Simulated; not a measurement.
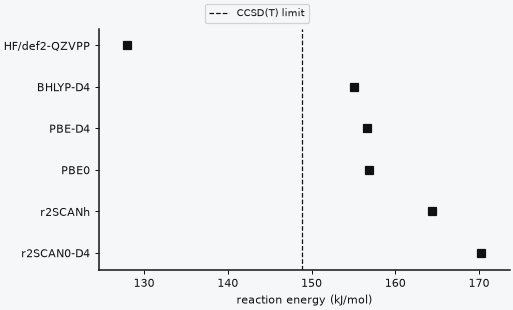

Electronic reaction energy of Si₂N₂H₇F (N[Si](N)(F)[SiH3]) → SiN₂H₄ (N[Si]N) [singlet] + SiH₃F (F[SiH3]) (SMILES in brackets) at several levels (functionals in def2-TZVPP unless a basis is named), isolated molecules at PBE0-D4 triple-zeta geometries, minima by their frequencies, no zero-point or thermal terms. The line is frozen-core CCSD(T) at the basis limit (MP2 extrapolated from triple and quadruple zeta, plus CCSD(T) less MP2 in a smaller set). No dispersion term is added to PBE0 and r2SCANh. The limit lies 4.6 kJ/mol from CCSD(T)/def2-TZVPP, so the line itself is uncertain by a part of that.

Question: What range do the values span, the line included?

Answer: From 128.0 kJ/mol (HF/def2-QZVPP) to 170.3 kJ/mol (r2SCAN0-D4).

Question: Which level comes closest to the line (CCSD(T) limit), and which misses most?

Answer: Closest BHLYP-D4 (155.1 kJ/mol), against 148.9 kJ/mol; farthest r2SCAN0-D4 (170.3 kJ/mol).
